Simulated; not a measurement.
# Au2SeS2: what a guessed cell relaxes into, part 3 of 3

Aim: relax a trial structure of Au2SeS2 and see where it ends.

DFT PBE, scalar-relativistic, plane waves, PAW. Earlier steps stand in the parts before.

### Step 6. Final relaxation

The end of the coarse run is made exact in the group found at a tolerance of 0.06 Å and reduced to its primitive cell.

File input.yaml:

```yaml
crystal:
  lattice:
    - [4.9255586716, 0.0, 0.0]
    - [-2.4627793358, 4.2656589374, 0.0]
    - [0.0, 0.0, 4.9197512221]
  atoms:
    - { symbol: Se, position: [0.0, 0.0, 0.5] }
    - { symbol: S, position: [0.3333333333, 0.6666666667, 0.0] }
    - { symbol: S, position: [0.6666666667, 0.3333333333, 0.0] }
    - { symbol: Au, position: [0.3333333333, 0.6666666667, 0.5] }
    - { symbol: Au, position: [0.6666666667, 0.3333333333, 0.5] }
basis:
  ecutwfc: 420
kpoints:
  mp_grid: { grid: [12, 12, 8] }
hamiltonian:
  xc: pbe
scf:
  occupations: { method: gaussian, width: 0.1 }
output:
  forces: true
  stress: true
  eigenvalues: true
relax:
  adjacent_minimum: "off"
  f_tol: 0.01
  max_steps: 80
  cell: { stress_tol: 0.05 }
```

Run with:

```bash
dft run input.yaml --threads 1 --pin off --max-ram 2048MiB --backend cpu --events-out ev --progress --plain --runs-dir out
```

The log of the run:

```text
Warning: RAYON_NUM_THREADS=1 ignored (pool sized by the plan → 1); use --threads N
Engine: dft, aarch64-unknown-linux-gnu
Pseudopotentials: kind: paw
Pseudopotential: Se, paw, valence charge 16, recommended cutoff 420 eV (normal), Se.paw
Pseudopotential: S, paw, valence charge 6, recommended cutoff 420 eV (normal), S.paw
Pseudopotential: Au, paw, valence charge 19, recommended cutoff 420 eV (normal), Au.paw
Functional definition: PBE
  parameter kappa = 0.804
  parameter beta = 0.06672455060314922
  exchange = pbe_x(kappa = kappa, mu = beta*pi^2/3)
  correlation = pbe_c(beta = beta)
Crystal: 5 atoms, lattice volume = 103.368 Å³
Basis set: ecut = 420 eV, 2027 PW (Γ), exchange–correlation on 72×72×72 points (8 copies of the dense FFT grid, shifted against one another)
Bands: 40, of which v1, the nominal top of the filled ones, is band 33 counted from 1 (32 counted from 0)
Symmetry: 24 space group operations
Space group: P6/mmm (ITA 191), of the structure as read, at distance tolerance 4.7e-5 Å
k-points: 95 of 1152
Non-local potential: Se, projectors of the file, l = 0: 2, l = 1: 2, l = 2: 3, l = 3: 1
Non-local potential: S, projectors of the file, l = 0: 2, l = 1: 2, l = 2: 2
Non-local potential: Au, projectors of the file, l = 0: 3, l = 1: 2, l = 2: 2, l = 3: 1
PAW form: soft (Blöchl's): semilocal exchange-correlation on the pseudo side does not see the compensation charge
PAW one-centre angular grid: Se, 590 points (default); XC on 64 Gauss nodes
PAW one-centre angular grid: S, 110 points (default); XC on 64 Gauss nodes
PAW one-centre angular grid: Au, 590 points (default); XC on 64 Gauss nodes
Initial density: superposition of atomic densities (neutral atoms: chi_scale 0, normalization atom), corrected by the library's trained network
Initial wavefunctions: pseudopotential atomic-orbital guess
Functional: x = pbe(κ = 0.804, μ = 0.2195149727645171), c = pbe(β = 0.06672455060314922)
SCF iter   1: F=—  HF=-33569.468269 eV  |F-HF|=—  |Δ(HF+E_count)|=         —  Δρ=5.39e-3  dr2=3.84e-2  ethr=1.77e-3  ⟨swp⟩=6.1  Hψ=14661  notcnv=0  defer=11
preconditioner: auto → LDOS  [metal: Δε(μ)=0.027 eV  Ē_g=9.105 eV  σ=0.100 eV  W_gap=0.15  n_scr=20 (ndim 8)  ℏωp=23.1 eV  f_vac=0.042  D(μ)=2.63/eV (n_scr^D=20)  β→1.0]
SCF iter   2: F=—  HF=-33569.461471 eV  |F-HF|=—  |Δ(HF+E_count)|=   6.80e-3  Δρ=2.17e-3  dr2=4.74e-3  ethr=5.82e-5  ⟨swp⟩=2.1  Hψ=6453  notcnv=0  defer=38
SCF iter   3: F=—  HF=-33569.459849 eV  |F-HF|=—  |Δ(HF+E_count)|=   1.62e-3  Δρ=4.23e-4  dr2=2.26e-4  ethr=7.19e-6  ⟨swp⟩=2.0  Hψ=6592  notcnv=0  defer=38
SCF iter   4: F=—  HF=-33569.459817 eV  |F-HF|=—  |Δ(HF+E_count)|=   3.19e-5  Δρ=1.40e-4  dr2=2.01e-5  ethr=3.42e-7  ⟨swp⟩=2.0  Hψ=6314  notcnv=0  defer=38
SCF iter   5: F=—  HF=-33569.459863 eV  |F-HF|=—  |Δ(HF+E_count)|=   4.58e-5  Δρ=1.97e-5  dr2=5.43e-7  ethr=3.04e-8  ⟨swp⟩=2.5  Hψ=7077  notcnv=0  defer=38
SCF iter   6: F=-33569.459863 eV  HF=-33569.459863 eV  |F-HF|=2.47e-8  |Δ(HF+E_count)|=   1.44e-7  Δρ=4.87e-6  dr2=4.04e-8  ethr=1.52e-10  ⟨swp⟩=8.9  Hψ=15249  notcnv=0
SCF 1 converged in 6 iterations: F = -33569.459863 eV  dr2 = 4.04e-8
relax step   1: F+E_penalty+E_count = -33569.45986333 eV  Δ(F+E_penalty+E_count) = +0.000e0 eV  max|allowed force component| = 3.793e-17 eV/Å  Δτ_max = 0.0000 Å  P = +0.164 GPa  Ω = 103.368 Å³  (6 SCF iters, dr2 threshold 1.00e-7 eV, accepted)
Crystal: 5 atoms, lattice volume = 103.086 Å³
Basis set: ecut = 420 eV, 2039 PW (Γ), exchange–correlation on 72×72×72 points (8 copies of the dense FFT grid, shifted against one another)
Initial density: handed on by an earlier stage of this run
Initial wavefunctions: those handed on with the density
iter 1 solved again at ethr=8.89e-7 eV; its pass at ethr=3.10e-3 eV (dr2=5.87e-4 eV) is discarded
SCF iter   1: F=—  HF=-33569.463986 eV  |F-HF|=—  |Δ(HF+E_count)|=         —  Δρ=6.23e-4  dr2=5.94e-4  ethr=8.89e-7  ⟨swp⟩=2.7  Hψ=19364  notcnv=0
preconditioner: auto → LDOS  [metal: Δε(μ)=0.039 eV  Ē_g=9.119 eV  σ=0.100 eV  W_gap=0.21  n_scr=20 (ndim 8)  ℏωp=23.1 eV  f_vac=0.041  D(μ)=2.91/eV (n_scr^D=20)  β→1.0]
SCF iter   2: F=—  HF=-33569.463897 eV  |F-HF|=—  |Δ(HF+E_count)|=   8.86e-5  Δρ=1.55e-4  dr2=1.82e-5  ethr=8.89e-7  ⟨swp⟩=2.5  Hψ=5901  notcnv=0
SCF iter   3: F=—  HF=-33569.463950 eV  |F-HF|=—  |Δ(HF+E_count)|=   5.30e-5  Δρ=3.97e-5  dr2=2.56e-6  ethr=2.75e-8  ⟨swp⟩=2.0  Hψ=6608  notcnv=0
SCF iter   4: F=-33569.463949 eV  HF=-33569.463949 eV  |F-HF|=1.17e-7  |Δ(HF+E_count)|=   7.99e-7  Δρ=1.27e-5  dr2=1.27e-7  ethr=7.58e-10  ⟨swp⟩=6.1  Hψ=15474  notcnv=0
SCF 2 converged in 4 iterations: F = -33569.463949 eV  dr2 = 1.27e-7
relax step   2: F+E_penalty+E_count = -33569.46394901 eV  Δ(F+E_penalty+E_count) = -4.086e-3 eV  max|allowed force component| = 7.401e-17 eV/Å  Δτ_max = 0.0000 Å  P = +0.293 GPa  Ω = 103.086 Å³  energy of the carried Pulay correction = +3.349e-5 eV  (4 SCF iters, dr2 threshold 5.00e-7 eV, accepted)
Crystal: 5 atoms, lattice volume = 103.870 Å³
iter 1 solved again at ethr=6.59e-6 eV; its pass at ethr=3.10e-3 eV (dr2=4.35e-3 eV) is discarded
SCF iter   1: F=—  HF=-33569.465351 eV  |F-HF|=—  |Δ(HF+E_count)|=         —  Δρ=1.47e-3  dr2=4.83e-3  ethr=6.59e-6  ⟨swp⟩=2.0  Hψ=16909  notcnv=0
preconditioner: auto → LDOS  [metal: Δε(μ)=0.032 eV  Ē_g=9.068 eV  σ=0.100 eV  W_gap=0.18  n_scr=22 (ndim 8)  ℏωp=23.0 eV  f_vac=0.042  D(μ)=3.21/eV (n_scr^D=20)  β→1.0]
SCF iter   2: F=—  HF=-33569.464550 eV  |F-HF|=—  |Δ(HF+E_count)|=   8.01e-4  Δρ=3.85e-4  dr2=9.98e-5  ethr=6.59e-6  ⟨swp⟩=2.2  Hψ=4858  notcnv=0
SCF iter   3: F=—  HF=-33569.464612 eV  |F-HF|=—  |Δ(HF+E_count)|=   6.28e-5  Δρ=1.83e-4  dr2=3.49e-5  ethr=1.51e-7  ⟨swp⟩=2.0  Hψ=6909  notcnv=0
SCF iter   4: F=—  HF=-33569.464604 eV  |F-HF|=—  |Δ(HF+E_count)|=   8.06e-6  Δρ=4.80e-5  dr2=2.89e-6  ethr=5.28e-8  ⟨swp⟩=2.9  Hψ=7460  notcnv=0
SCF iter   5: F=-33569.464604 eV  HF=-33569.464604 eV  |F-HF|=1.04e-7  |Δ(HF+E_count)|=   6.16e-7  Δρ=1.01e-5  dr2=1.35e-7  ethr=7.58e-10  ⟨swp⟩=5.2  Hψ=14481  notcnv=0
SCF 3 converged in 5 iterations: F = -33569.464604 eV  dr2 = 1.35e-7
relax step   3: F+E_penalty+E_count = -33569.46460355 eV  Δ(F+E_penalty+E_count) = -6.545e-4 eV  max|allowed force component| = 1.434e-16 eV/Å  Δτ_max = 0.0000 Å  P = -0.416 GPa  Ω = 103.870 Å³  energy of the carried Pulay correction = -1.007e-4 eV  (5 SCF iters, dr2 threshold 5.00e-7 eV, accepted)
Crystal: 5 atoms, lattice volume = 103.329 Å³
iter 1 solved again at ethr=7.92e-7 eV; its pass at ethr=3.10e-3 eV (dr2=5.23e-4 eV) is discarded
SCF iter   1: F=—  HF=-33569.465420 eV  |F-HF|=—  |Δ(HF+E_count)|=         —  Δρ=5.72e-4  dr2=7.40e-4  ethr=7.92e-7  ⟨swp⟩=2.1  Hψ=16094  notcnv=0
preconditioner: auto → LDOS  [metal: Δε(μ)=0.038 eV  Ē_g=9.088 eV  σ=0.100 eV  W_gap=0.21  n_scr=22 (ndim 8)  ℏωp=23.1 eV  f_vac=0.041  D(μ)=3.08/eV (n_scr^D=20)  β→1.0]
SCF iter   2: F=—  HF=-33569.465291 eV  |F-HF|=—  |Δ(HF+E_count)|=   1.29e-4  Δρ=1.73e-4  dr2=2.00e-5  ethr=7.92e-7  ⟨swp⟩=2.0  Hψ=5090  notcnv=0
SCF iter   3: F=—  HF=-33569.465358 eV  |F-HF|=—  |Δ(HF+E_count)|=   6.63e-5  Δρ=9.09e-5  dr2=8.00e-6  ethr=3.03e-8  ⟨swp⟩=2.0  Hψ=6932  notcnv=0
SCF iter   4: F=—  HF=-33569.465356 eV  |F-HF|=—  |Δ(HF+E_count)|=   1.94e-6  Δρ=3.23e-5  dr2=1.13e-6  ethr=1.21e-8  ⟨swp⟩=2.2  Hψ=5165  notcnv=0
SCF iter   5: F=-33569.465355 eV  HF=-33569.465355 eV  |F-HF|=4.73e-8  |Δ(HF+E_count)|=   2.30e-7  Δρ=7.13e-6  dr2=5.33e-8  ethr=7.58e-10  ⟨swp⟩=4.2  Hψ=12193  notcnv=0
SCF 4 converged in 5 iterations: F = -33569.465355 eV  dr2 = 5.33e-8
relax step   4: F+E_penalty+E_count = -33569.46535532 eV  Δ(F+E_penalty+E_count) = -7.518e-4 eV  max|allowed force component| = 2.631e-17 eV/Å  Δτ_max = 0.0000 Å  P = +0.020 GPa  Ω = 103.329 Å³  energy of the carried Pulay correction = -1.556e-5 eV  (5 SCF iters, dr2 threshold 5.00e-7 eV, accepted)
Initial wavefunctions: pseudopotential atomic-orbital guess (no wavefunctions were taken with the density)
iter 1 solved again at ethr=1.05e-7 eV; its pass at ethr=3.10e-3 eV (dr2=6.95e-5 eV) is discarded
SCF iter   1: F=—  HF=-33569.464802 eV  |F-HF|=—  |Δ(HF+E_count)|=         —  Δρ=1.53e-4  dr2=5.93e-7  ethr=1.05e-7  ⟨swp⟩=3.6  Hψ=23952  notcnv=0
preconditioner: auto → LDOS  [metal: Δε(μ)=0.042 eV  Ē_g=9.092 eV  σ=0.100 eV  W_gap=0.23  n_scr=22 (ndim 8)  ℏωp=23.1 eV  f_vac=0.041  D(μ)=3.11/eV (n_scr^D=20)  β→1.0]
SCF iter   2: F=—  HF=-33569.465362 eV  |F-HF|=—  |Δ(HF+E_count)|=   5.60e-4  Δρ=5.92e-6  dr2=2.70e-8  ethr=8.99e-10  ⟨swp⟩=2.2  Hψ=5738  notcnv=0
SCF iter   3: F=—  HF=-33569.465362 eV  |F-HF|=—  |Δ(HF+E_count)|=   1.46e-9  Δρ=2.82e-6  dr2=6.97e-9  ethr=4.08e-11  ⟨swp⟩=2.0  Hψ=6786  notcnv=0
SCF iter   4: F=—  HF=-33569.465362 eV  |F-HF|=—  |Δ(HF+E_count)|=   1.19e-9  Δρ=4.58e-7  dr2=1.76e-10  ethr=1.06e-11  ⟨swp⟩=2.2  Hψ=6209  notcnv=0
SCF iter   5: F=-33569.465362 eV  HF=-33569.465362 eV  |F-HF|=7.28e-12  |Δ(HF+E_count)|=  7.28e-11  Δρ=1.58e-7  dr2=2.42e-11  ethr=1.00e-12  ⟨swp⟩=5.3  Hψ=14074  notcnv=0
SCF 5 converged in 5 iterations: F = -33569.465362 eV  dr2 = 2.42e-11
relax step   5: F+E_penalty+E_count = -33569.46536185 eV  Δ(F+E_penalty+E_count) = -6.529e-6 eV  max|allowed force component| = 7.401e-17 eV/Å  Δτ_max = 0.0000 Å  P = +0.020 GPa  Ω = 103.329 Å³  stress off target by 3.90e-2 GPa  SCF on the basis re-selected at this cell (its energy is not comparable with the rows above)  (5 SCF iters)
basis re-selected at this cell: Δ(F+E_penalty+E_count) = -6.529e-6 eV, ΔP = +0.000 GPa vs the last step (what re-selecting the basis moved, of the pressure what is left beyond the Pulay correction that the steps carried, after the strain that the cell walked since its last selection, with what the two solves' SCF thresholds leave and, on support functions, any second-order correction that the steps lacked; it is no measure of the basis error at this ecutwfc). This SCF's stress stands 3.90e-2 GPa from its target on what of the cell is left free (relax.cell.stress_tol is 5.00e-2 GPa) and its largest allowed force component is 7.40e-17 eV/Å (relax.f_tol is 1.00e-2 eV/Å): within both
SCF converged after 5 iterations
Free energy (F): -33569.465362 eV
Harris-Foulkes:  -33569.465362 eV  (|F-HF|=7.28e-12)
Internal energy: -33569.449833 eV  (E = F + TS)
E sigma→0 (E₀):  -33569.457597 eV
Entropy (-TS):   -0.015529 eV (-3.106 meV/atom)
Fermi energy:    10.684436 eV
--- Per-component energies (eV) ---
  E_band       = -1085.261410
  E_kinetic    = 1532.222658
  E_local      = -8641.360092  (includes V_loc(G=0)·N_el)
  E_nonlocal   = -388.511489
  E_hartree    = 3872.469737
  E_xc         = -750.001552
  E_vxc        = -817.717705  (∫ρ·V_xc dr)
  E_paw        = -22525.242054  (= ΣΔE_a)
  E_vpaw       = -514.836861  (= ΣTr[D̂ρ^β])
  E_aug_tail   = 0.002307  (compensation charges beyond the density's cutoff)
  E_ewald      = -6669.029347
  E_smearing   = -0.015529  (= −TS)
  E_closure    = 0.000000  (closes the sum)
  Σ components = -33569.465362   (vs F -33569.465362, Δ=0.00e0)
--- Forces (eV/Å), atoms counted from 1 ---
  atom   1  Se     0.00000000     0.00000000     0.00000000
  atom   2  S      0.00000000    -0.00000000     0.00000000
  atom   3  S      0.00000000     0.00000000    -0.00000000
  atom   4  Au     0.00000000     0.00000000    -0.00000000
  atom   5  Au    -0.00000000     0.00000000     0.00000000
  max |Σ_I F_I| component: 5.09e-17 eV/Å
--- Stress (GPa, compression-positive) ---
        0.039047       0.000000       0.000000
        0.000000       0.039047       0.000000
        0.000000       0.000000      -0.017237
  P = ⅓ Tr σ = 0.0203 GPa (0.203 kbar)
--- Band table (eV; the first three rows and the last of 95) ---
  k-point 0: bands = ["-95.0292", "-95.0211", "-46.5580", "-46.5397", "-46.4791", "-46.4791", "-46.3808", "-46.3808", "-37.1127", "-37.1127", "-36.8805", "-36.8805", "-36.8041", "-3.6555", "-1.9930", "-1.0333", "4.9365", "4.9365", "5.8141", "5.9307", "5.9307", "5.9693", "5.9693", "6.1076", "6.9988", "6.9988", "7.1014", "7.1014", "7.7409", "8.4589", "8.6946", "10.0646", "10.0646", "10.2482", "11.5784", "11.5784", "14.9557", "15.1009", "15.1009", "17.0314"]
  k-point 1: bands = ["-95.0292", "-95.0211", "-46.5580", "-46.5397", "-46.4791", "-46.4791", "-46.3809", "-46.3809", "-37.1127", "-37.1127", "-36.8805", "-36.8805", "-36.8041", "-3.5913", "-2.0238", "-0.9689", "4.9444", "4.9444", "5.1728", "5.6792", "5.6792", "6.0911", "6.0911", "6.2831", "6.7485", "6.9560", "6.9560", "7.3113", "7.3113", "9.0786", "9.4122", "10.1476", "10.1476", "10.5153", "11.5480", "11.5480", "14.8622", "14.8622", "15.2285", "17.3060"]
  k-point 2: bands = ["-95.0292", "-95.0211", "-46.5581", "-46.5397", "-46.4791", "-46.4791", "-46.3809", "-46.3809", "-37.1127", "-37.1127", "-36.8805", "-36.8805", "-36.8040", "-3.4154", "-2.1176", "-0.8002", "4.3117", "4.9644", "4.9644", "5.4011", "5.4011", "5.6329", "6.1354", "6.1354", "6.3478", "6.8575", "6.8575", "7.7555", "7.7555", "9.2720", "10.3606", "10.3606", "10.3689", "11.4561", "11.4561", "11.7336", "14.3227", "14.3227", "16.0921", "18.0285"]
  k-point 94: bands = ["-95.0251", "-95.0251", "-46.5490", "-46.5490", "-46.4887", "-46.4301", "-46.4301", "-46.3712", "-37.1128", "-37.1128", "-36.8805", "-36.8805", "-36.8040", "-1.9954", "-1.9954", "-1.9439", "3.7903", "3.7903", "4.3911", "4.9631", "4.9631", "5.5585", "6.0856", "6.0856", "6.2624", "6.2624", "7.1458", "7.8718", "8.0992", "9.7595", "9.7595", "9.9316", "12.1174", "12.1174", "12.2786", "13.9263", "16.8476", "16.8476", "17.5844", "17.5844"]
--- Relaxed structure (4 steps of the walk, 4 accepted, 1 SCFs on fresh bases) ---
  F+E_penalty+E_count = -33569.46536185 eV   max|allowed force component| = 7.401e-17 eV/Å   (the final SCF, on the basis selected at the relaxed cell)
  cell:  # Å, volume = 103.3292 Å³
    - [4.8994870219860305, 0.0, 0.0]
    - [-2.4497435109930152, 4.243080226552069, 0.0]
    - [0.0, 0.0, 4.97039932811382]
  atoms:
    - { symbol: Se, position: [-1.0158670532375188e-35, -2.0317341064750377e-35, 0.49999999999999994] }
    - { symbol: S, position: [0.33333333333333326, 0.6666666666666665, 0.0] }
    - { symbol: S, position: [0.6666666666666665, 0.33333333333333326, 0.0] }
    - { symbol: Au, position: [0.33333333333333326, 0.6666666666666665, 0.49999999999999994] }
    - { symbol: Au, position: [0.6666666666666665, 0.33333333333333326, 0.49999999999999994] }
```

It took 85 s on 1 thread of Arm Neoverse V2, shared host; peak memory 0.57 GiB.

Relaxation path:

| step | energy from step 1 (eV/cell) | largest force component (eV/Å) | pressure (GPa) | volume (Å³) |
| --- | --- | --- | --- | --- |
| 1 | 0.0000 | 0.0000 | 0.16 | 103.37 |
| 2 | -0.0041 | 0.0000 | 0.29 | 103.09 |
| 3 | -0.0047 | 0.0000 | -0.42 | 103.87 |
| 4 | -0.0055 | 0.0000 | 0.02 | 103.33 |
| 5 | -0.0055 | 0.0000 | 0.02 | 103.33 |

Step 1 is the start. Step 5 repeats the geometry before it on a plane-wave basis chosen anew for that cell, so its energy need not be comparable with the rows above.

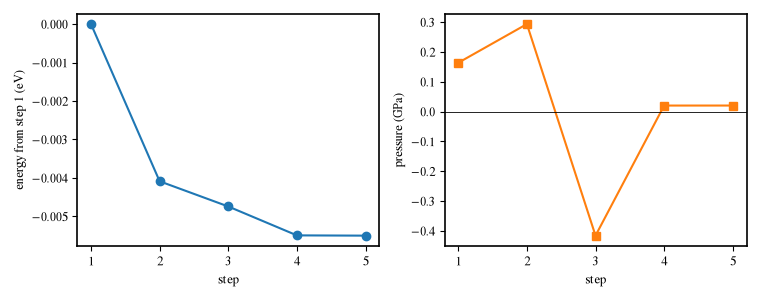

Energy and pressure along the relaxation.

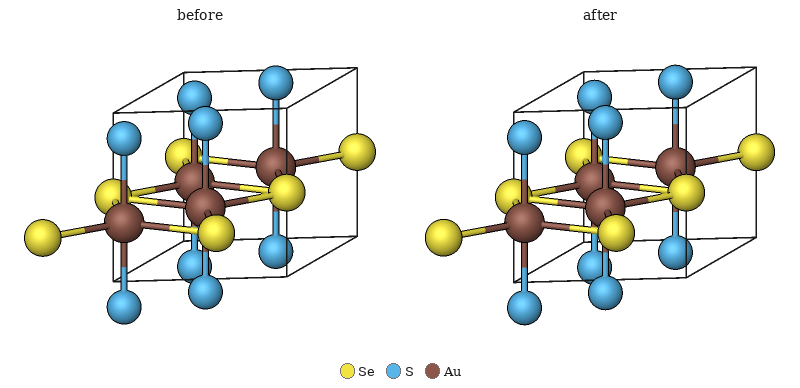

The structure before (left) and after (right) the relaxation, drawn at the same scale. The change is too small to see at this scale.

|  | before | after | change |
| --- | --- | --- | --- |
| a (Å) | 4.926 | 4.899 | -0.5 % |
| b (Å) | 4.926 | 4.899 | -0.5 % |
| c (Å) | 4.920 | 4.970 | +1.0 % |
| volume (Å³/atom) | 20.67 | 20.67 | 0.0 % |
| shortest distance (Å) | 2.460 | 2.485 | +1.0 % |
| space group (0.01 Å) | P6/mmm | P6/mmm | same |

The run keeps the 24 symmetry operations of the start, so it could not have lowered the symmetry.

### Step 7. What came out

This closing draws on all 3 parts. Changes of volume or cell count from the first structure of part 1.

| quantity | value |
| --- | --- |
| symmetry at the end (tolerance 0.05 Å) | space group P6/mmm (No. 191) |
| conventional cell | a = 4.899 Å, b = 4.899 Å, c = 4.970 Å, α = 90.00°, β = 90.00°, γ = 120.00° |
| volume | 20.67 Å³/atom |
| energy over the elements | +0.48 eV/atom |
| gap on the mesh | none (metal) |

What this shows: The space group P6/mmm (No. 191) is kept, and the volume per atom grows by 42.9 % from the first guess. The formation energy is positive, so the separate elements lie lower. No finished test with a distortion of lower symmetry is shown, so the end may be a saddle point. Spin-orbit coupling is left out for Au. Other magnetic orders were not searched.
